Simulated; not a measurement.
# Electrostatic potential of 1T-HgCl₂ under 2H-VSSe

1T-HgCl₂ under 2H-VSSe between vacuum on both sides (LDA, 18 × 18 k-points in the plane). The curve is the electrostatic potential energy of an electron, averaged over planes parallel to the surface; zero is the Fermi level.

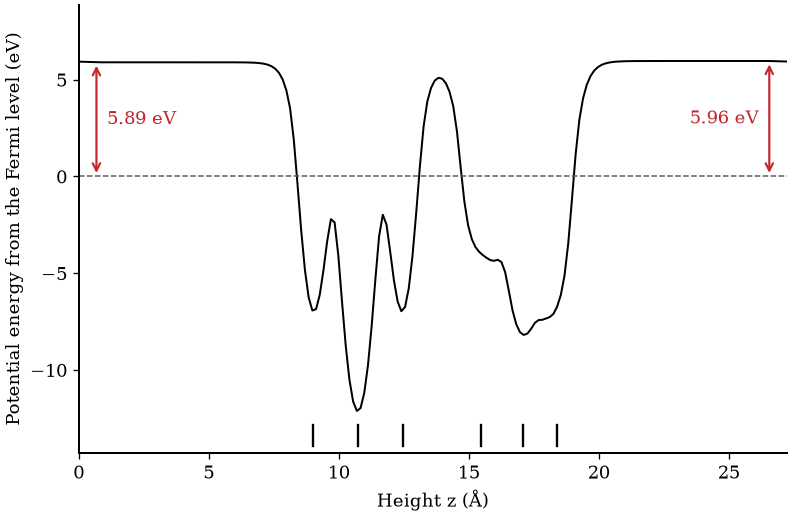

Away from the layers the potential is flat, and its height above the Fermi level is the work function: 5.96 eV on the upper face and 5.89 eV on the lower one. The difference of 0.07 eV is the step that the slab's dipole makes between its two sides. The ticks at the foot mark the six atomic layers, 9.4 Å from the first to the last. Near the atoms the curve depends on how their cores are smoothed; only its flat parts count here. Both sheets share one cell in the plane, so at least one of them is strained.

Values given without a source come from calculations.

Cost of the run (SCF, bands and DOS, LDA, spin-polarised, VHgSeSCl2, 6 atoms, k-mesh 18×18×1, cutoff 420 eV): 48 s of wall time on 4 threads of Intel Xeon Platinum 8488C (Sapphire Rapids), shared host.
